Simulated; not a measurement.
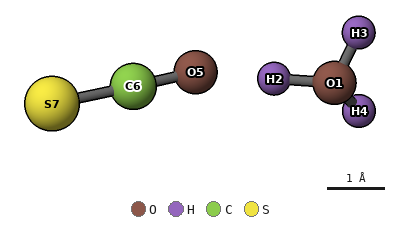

Starting structure of CH3O2S (charge +1). The picture is a ball-and-stick view, seen at a tilt.

The calculation used RKS PBE0-D4/def2-TZVP.

Input file:
```yaml
crystal:
  periodic: [false, false, false]
  atoms:
    - {symbol: O, position_ang: [0.196069, -0.319469, -1.549279]}
    - {symbol: H, position_ang: [-0.022158, -0.053121, -0.534346]}
    - {symbol: H, position_ang: [0.361363, 0.470949, -2.113739]}
    - {symbol: H, position_ang: [-0.518657, -0.864600, -1.952468]}
    - {symbol: O, position_ang: [-0.332215, 0.311587, 0.778703]}
    - {symbol: C, position_ang: [-0.024655, 0.253477, 1.934876]}
    - {symbol: S, position_ang: [0.340253, 0.201078, 3.436353]}
basis:
  gaussian: {orbitals: def2-TZVP}
total_charge: 1
hamiltonian: {xc: pbe0, dispersion: d4}
relax: {f_tol: 0.005, max_steps: 200}
```

Run as
```bash
dft run in.yaml --threads 4 --pin off --events-out ev --progress --plain --max-ram 9574MiB
```

Question: What does the optimiser find from here?

Answer: The atom that moves furthest after the best rigid fit is S7 (0.077 Å). By element the largest moves are S 0.077 Å, O 0.057 Å, H 0.041 Å, C 0.027 Å. Some distances before and after: C6–S7 1.546 → 1.524 Å, O1–H2 1.072 → 1.051 Å, O5–C6 1.198 → 1.180 Å, O1–H3 0.985 → 0.972 Å. The energy falls by 1.09 kcal/mol in 8 geometry steps. Largest force component: 1.6 eV/Å at the start, 0.0011 eV/Å at the end. The run took 12 s on 4 threads of Arm Neoverse V1, with other jobs on the host.

The structure at the end:

```xyz
7

O     0.1824   -0.3067   -1.5211
H    -0.0404   -0.0386   -0.5291
H     0.3865    0.4524   -2.0922
H    -0.4886   -0.8791   -1.9287
O    -0.3778    0.3444    0.7847
C    -0.0370    0.2590    1.9111
S     0.3749    0.1684    3.3755
```

After the run, drawn alike:

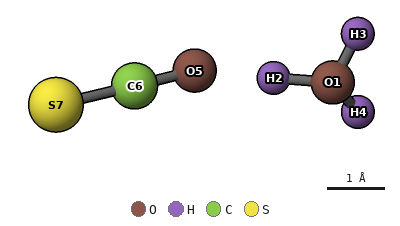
